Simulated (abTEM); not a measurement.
# Atom columns of AgBr along [110]: a STEM simulation

AgBr in the cubic space group Fm3̄m, with a = 5.860 Å. Multislice simulation (abTEM) with 200 keV electrons focused to a probe of 18 mrad half-angle, through 17 Å of crystal along [110], with the atoms at rest. The potential is that of free atoms plus the change by bonding from a PBE density from GPAW (a 450 eV cutoff and 6 × 6 × 6 k-points). The annular bright-field detector collects from 9 to 18 mrad. Columns that are equal by symmetry are averaged. Symbols in the lower left quarter mark the atom columns.

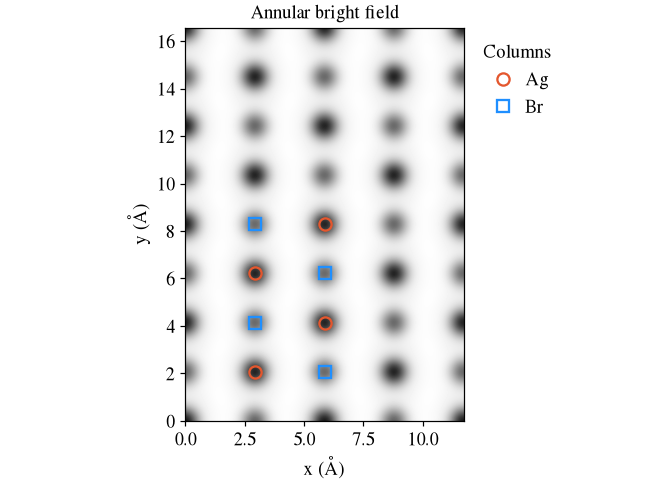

In the annular bright field atoms are dark: the Ag column lies about 39 % under the open gap and Br about 27 %.

Cost of the run (abTEM, STEM image, AgBr): 7.4 s of wall time on 1 thread of Arm Neoverse V2, shared host.
